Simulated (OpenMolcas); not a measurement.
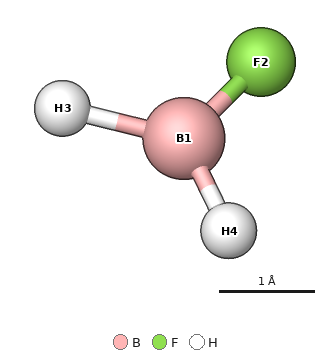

Figure 1. The structure (ball-and-stick view, seen at a tilt; atoms are numbered from 1 in the order of the input).

# Run report: BH2F, excited-state calculation (part 1 of 2)

System: BH2F.
Method: MC-PDFT (tLSDA)/ANO-RCC-VDZP, DKH2 (OpenMolcas 26.06).

A bond length was changed on purpose from its optimised value.

### Input file
```
>>> EXPORT MOLCAS_PRINT=2
&GATEWAY
Coord
4
angstrom
B        0.071233       0.060519      -0.052503
F        1.159733      -0.232181       0.628197
H       -1.012500      -0.649100       0.186200
H        0.132733       0.954119      -0.847303
Basis=ANO-RCC-VDZP
Group=NoSym
&SEWARD
GridInput
Grid=UltraFine
End of Grid
&RASSCF
FileOrb=$CurrDir/step2.RasOrb
Spin=1
Nactel=12 0 0
Inactive=2
Ras2=10
CIRoot=2 2 1
OrbListing=Few
OrbAppear=Compact
&MCPDFT
KSDFT=T:LSDA
```

Launch command:
```bash
export MOLCAS_MEM=1860
pymolcas step7.input > step7.log
```

### The program's output
```
--- Start Module: gateway ---

                                              &GATEWAY

                       available to each process: 1.9 GB of memory, 1 thread

++    Symmetry information:
      ---------------------

                    Character Table for C1

                             E
                    a        1  x, y, xy, Rz, z, xz, Ry, yz, Rx, I
--

++    Basis set information:
      ----------------------

      Basis set label: B.ANO-RCC...3S2P1D.

      Electronic valence basis set:
      ------------------
      Associated Effective Charge   5.000000 au
      Associated Actual Charge      5.000000 au
      Nuclear Model: Point charge

      Shell  nPrim  nBasis  Cartesian Spherical Contaminant
         s      14       3        X
         p       9       2        X
         d       5       1                 X

      Basis set label: F.ANO-RCC...3S2P1D.

      Electronic valence basis set:
      ------------------
      Associated Effective Charge   9.000000 au
      Associated Actual Charge      9.000000 au
      Nuclear Model: Point charge

      Shell  nPrim  nBasis  Cartesian Spherical Contaminant
         s      14       3        X
         p       9       2        X
         d       4       1                 X

      Basis set label: H.ANO-RCC...2S1P.

      Electronic valence basis set:
      ------------------
      Associated Effective Charge   1.000000 au
      Associated Actual Charge      1.000000 au
      Nuclear Model: Point charge

      Shell  nPrim  nBasis  Cartesian Spherical Contaminant
         s       8       2        X
         p       4       1        X
--

++    Molecular structure info:
      -------------------------

                    ************************************************
                    **** Cartesian Coordinates / bohr, angstrom ****
                    ************************************************

     Center  Label                x              y              z                     x              y              z
        1      B1               0.134611       0.114364      -0.099216              0.071233       0.060519      -0.052503
        2      F2               2.191578      -0.438759       1.187120              1.159733      -0.232181       0.628197
        3      H3              -1.913348      -1.226621       0.351867             -1.012500      -0.649100       0.186200
        4      H4               0.250829       1.803024      -1.601171              0.132733       0.954119      -0.847303

                    ***************************************
                    *    InterNuclear Distances / bohr    *
                    ***************************************

               1 B1            2 F2            3 H3            4 H4
    1 B1       0.000000
    2 F2       2.488317        0.000000
    3 H3       2.489147        4.262486        0.000000
    4 H4       2.262950        4.070216        4.204374        0.000000

                    *******************************************
                    *    InterNuclear Distances / angstrom    *
                    *******************************************

               1 B1            2 F2            3 H3            4 H4
    1 B1       0.000000
    2 F2       1.316760        0.000000
    3 H3       1.317200        2.255611        0.000000
    4 H4       1.197502        2.153866        2.224859        0.000000

                    **************************************
                    *    Valence Bond Angles / degree    *
                    **************************************
                          Atom centers                 Phi
                      2 F2       1 B1       3 H3       117.82
                      2 F2       1 B1       4 H4       117.81
                      3 H3       1 B1       4 H4       124.37
--

            Nuclear Potential Energy             26.86321705 au

--- Stop Module: gateway /rc=_RC_ALL_IS_WELL_ ---

--- Start Module: seward ---

                                              &SEWARD

                       available to each process: 1.9 GB of memory, 1 thread

               SEWARD will generate:
                  Multipole Moment integrals up to order  2
                  Kinetic Energy integrals
                  Nuclear Attraction integrals (point charge)
                  One-Electron Hamiltonian integrals
                  Velocity integrals
                  Relativistic Douglas-Kroll-Hess integrals:
                    - Parametrization         : EXP
                    - DKH order of Hamiltonian: 2
                    - DKH order of Properties : 0
                         - multipole moment operators
                         - electric potential operators
                         - contact operators
                  Orbital angular momentum around (  1.2941  -0.2028   0.6309 )
                  Velocity quadrupole around (  1.2941  -0.2028   0.6309 )
                  Atomic mean-field integrals
                  Two-Electron Repulsion integrals

                   Integrals are discarded if absolute value <: 1.00E-14
                   Integral cutoff threshold is set to       <: 1.00E-16

            Nuclear Potential Energy             26.86321705 au

      Basis set specifications :
      Symmetry species         a
      Basis functions           38

--- Stop Module: seward /rc=_RC_ALL_IS_WELL_ ---
--- Module seward spent 1 second ---

--- Start Module: rasscf ---

                                              &RASSCF

                       available to each process: 1.9 GB of memory, 1 thread

      Header of the ONEINT file:
      --------------------------

      OrdInt status: non-squared

      Cartesian coordinates in angstrom:
      -----------------------------------------------------
      No.  Label        X            Y            Z
      -----------------------------------------------------
       1   B1         0.07123300   0.06051900  -0.05250300
       2   F2         1.15973300  -0.23218100   0.62819700
       3   H3        -1.01250000  -0.64910000   0.18620000
       4   H4         0.13273300   0.95411900  -0.84730300
      -----------------------------------------------------
      Nuclear repulsion energy =   26.86321705

++    Wave function specifications:
      -----------------------------

      Number of closed shell electrons           4
      Number of electrons in active shells      12
      Max number of holes in RAS1 space          0
      Max nr of electrons in RAS3 space          0
      Number of inactive orbitals                2
      Number of active orbitals                 10
      Number of secondary orbitals              26
      Spin quantum number                      0.0
      State symmetry                             1
--

++    Orbital specifications:
      -----------------------

      Symmetry species                           1
                                                 a
      Frozen orbitals                            0
      Inactive orbitals                          2
      Active orbitals                           10
      RAS1 orbitals                              0
      RAS2 orbitals                             10
      RAS3 orbitals                              0
      Secondary orbitals                        26
      Deleted orbitals                           0
      Number of basis functions                 38
--

++    CI expansion specifications:
      ----------------------------

      Number of CSFs                         13860
      Number of spin combinations            22155
      Number of determinants                 44100
      Number of root(s) required                 2
      Root chosen for geometry opt.              2
      CI roots used                              1     2
      weights                                0.500 0.500
      highest root included in the CI            2
      max. size of the explicit Hamiltonian    200
--

++    Optimization specifications:
      ----------------------------

      RASSCF algorithm: Conventional
      Maximum number of macro iterations       200
      Maximum number of SX iterations          100
      Threshold for RASSCF energy            1.000E-08
      Threshold for max MO rotation          1.000E-01
      Threshold for max BLB element          1.000E-04
      Level shift parameter                  5.000E-01
      Make Quasi-Newton update
--

      The MO-coefficients are taken from the file:
      step2.RasOrb
      Title: RASSCF average (pseudo-natural) orbitals

      Total molecular charge    0.00

      ************************************************************************************************************************
      *                                            Wave function control section                                             *
      ************************************************************************************************************************

                                         RASSCF iterations: Energy and convergence statistics
                                         ----------------------------------------------------

          iter iter root      energy       change     param      element    value   shift minimum  type update hh:mm:ss
 Nr of preliminary CI iterations:   5
        1   1    8    0  -125.41961969    0.00E+00   1.55E-02    8  17 1 -1.20E-02*  0.14   0.00    SX    NO    0:00:00
        2   2    8    0  -125.42059220   -9.73E-04*  1.00E-02    7  17 1 -3.81E-03*  0.14   0.00    SX    NO    0:00:00
        3   2    7    0  -125.42073148   -1.39E-04* -8.14E-03    7  17 1 -1.35E-03*  0.14   0.00    SX    NO    0:00:00
        4   4    7    0  -125.42079062   -5.91E-05* -7.21E-03    8  26 1 -6.91E-04*  0.14   0.00    SX    NO    0:00:00
        5   4    7    0  -125.42082730   -3.67E-05* -1.03E-02    8  26 1 -5.70E-04*  0.14   2.50    LS   YES    0:00:00
        6   5    7    0  -125.42086589   -3.86E-05* -1.45E-02    7  14 1  4.01E-04*  0.14   2.50    LS   YES    0:00:00
        7   5    7    0  -125.42089073   -2.48E-05* -6.20E-03    7  14 1  1.09E-03*  0.14   1.19    QN   YES    0:00:00
        8   4    7    0  -125.42090131   -1.06E-05* -6.43E-03    7  14 1  6.20E-04*  0.14   2.07    LS   YES    0:00:00
        9   5    6    0  -125.42090512   -3.82E-06*  2.71E-03    5  17 1  2.94E-04*  0.14   1.02    QN   YES    0:00:00
       10   4    6    0  -125.42090746   -2.34E-06*  1.58E-03    5  17 1  1.69E-04*  0.14   1.59    LS   YES    0:00:00
       11   4    6    0  -125.42090783   -3.68E-07*  1.06E-03    7  17 1 -2.64E-04*  0.14   1.00    QN   YES    0:00:00
       12   4    6    0  -125.42090829   -4.54E-07*  8.67E-04    7  17 1 -1.24E-04*  0.14   1.82    LS   YES    0:00:00
       13   4    5    0  -125.42090840   -1.16E-07*  1.62E-04    7  22 1  4.86E-05   0.14   1.01    QN   YES    0:00:00
       14   3    5    0  -125.42090843   -3.12E-08* -1.45E-04    4  17 1 -2.02E-05   0.14   1.69    QN   YES    0:00:00
       15   3    4    0  -125.42090844   -8.36E-09  -2.91E-05    1  12 1  5.77E-06   0.14   1.08    QN   YES    0:00:00
      Convergence after 15 iterations
       16   1    4    0  -125.42090844   -3.55E-10  -2.91E-05    7  14 1  2.35E-06   0.14   1.08    QN   YES    0:00:00

      ************************************************************************************************************************
                                                      Wave function printout:
                       occupation of active orbitals, and spin coupling of open shells (u,d: Spin up or down)
      ************************************************************************************************************************

      Note: transformation to natural orbitals
      has been made, which may change the order of the CSFs.

      printout of CI-coefficients larger than  0.05 for root  1
      energy=    -125.532222
      conf/sym  1111111111     Coeff  Weight
             1  2222220000   0.97986 0.96013
            10  2222200020  -0.06487 0.00421

      printout of CI-coefficients larger than  0.05 for root  2
      energy=    -125.309595
      conf/sym  1111111111     Coeff  Weight
             2  22222ud000   0.96430 0.92988
            25  2222udu0d0  -0.13995 0.01959
            26  2222uud0d0   0.06706 0.00450
           231  22220ud020  -0.05455 0.00298

      Natural orbitals and occupation numbers for root  1
      sym 1:   1.999550   1.993080   1.980563   1.986499   1.985204   1.977504   0.018843   0.020195   0.023735   0.014827

      Natural orbitals and occupation numbers for root  2
      sym 1:   1.999461   1.979249   1.972278   1.993248   1.954813   1.008784   1.006111   0.021985   0.044341   0.019730

      ************************************************************************************************************************
      *                                                    Final results                                                     *
      ************************************************************************************************************************

++    Final optimization conditions:
      ------------------------------

      Average CI energy                            -125.42090844
      RASSCF energy for state  2                   -125.30959534
      Super-CI energy                                -0.00000000
      RASSCF energy change                            0.00000000
      Max change in MO coefficients               3.320E-05
      Max non-diagonal density matrix element    -2.913E-05
      Maximum BLB matrix element                  2.347E-06
      (orbital pair   7,  14 in symmetry   1)
      Norm of electronic gradient            8.453E-02
--

      Final state energy(ies):
      ------------------------

::    RASSCF root number  1 Total energy:   -125.53222155
::    RASSCF root number  2 Total energy:   -125.30959534

++    Molecular orbitals:
      -------------------

      Pseudonatural active orbitals and approximate occupation numbers

      MOLECULAR ORBITALS FOR SYMMETRY SPECIES 1: a
```

Cost: the OpenMolcas run behind this (4 atoms in its input) took 12 s of wall time on one thread of Arm Neoverse V2. The host was shared with other jobs.
